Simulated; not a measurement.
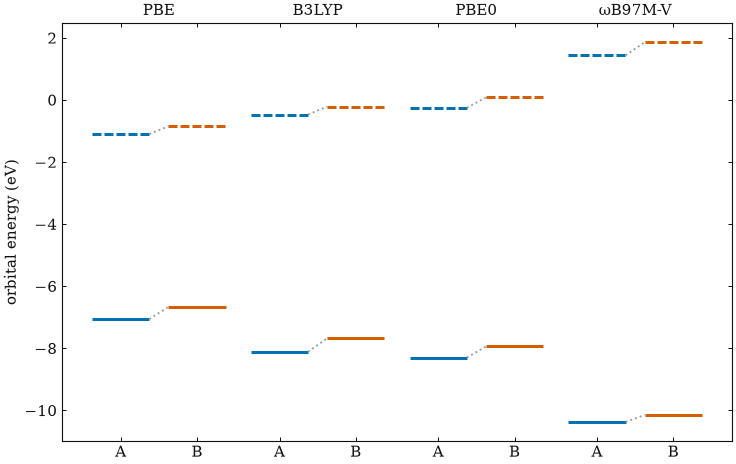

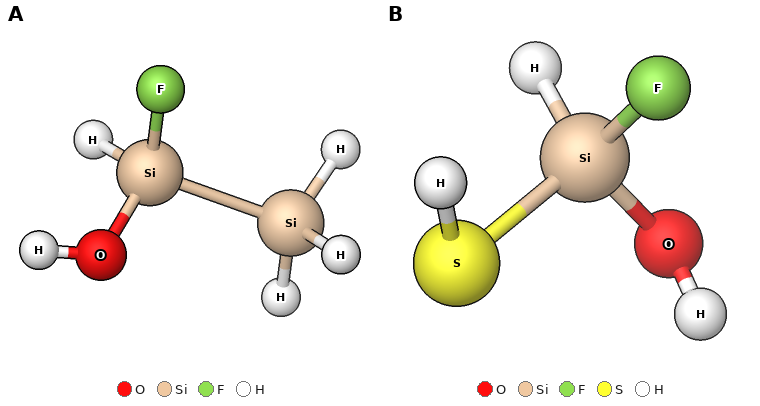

One change: A, Si₂H₅OF (SMILES O[Si@@H](F)[SiH3]), becomes B, SiH₃SOF (SMILES O[Si@H](F)S). SiH₃ on Si is replaced by SH. HOMO (solid) and LUMO (dashed) computed in def2-TZVPP at PBE0-D4/def2-TZVP geometries, both minima by their frequencies, gas phase. Empty levels above zero depend strongly on the basis.

### What does the change do to HOMO and LUMO?

PBE: the HOMO rises by 0.39 eV, the LUMO rises by 0.25 eV, and the separation goes from 5.96 to 5.82 eV. B3LYP: the HOMO rises by 0.43 eV, the LUMO rises by 0.26 eV, and the separation goes from 7.64 to 7.46 eV. PBE0: the HOMO rises by 0.36 eV, the LUMO rises by 0.33 eV, and the separation goes from 8.05 to 8.02 eV. ωB97M-V: the HOMO rises by 0.22 eV, the LUMO rises by 0.42 eV, and the separation goes from 11.81 to 12.01 eV.

### Do the functionals agree on the effect?

They agree on the direction for both levels; the HOMO shift lies between 0.22 and 0.43 eV and the LUMO shift between 0.25 and 0.42 eV, while the separations themselves differ by up to 6.2 eV between functionals.
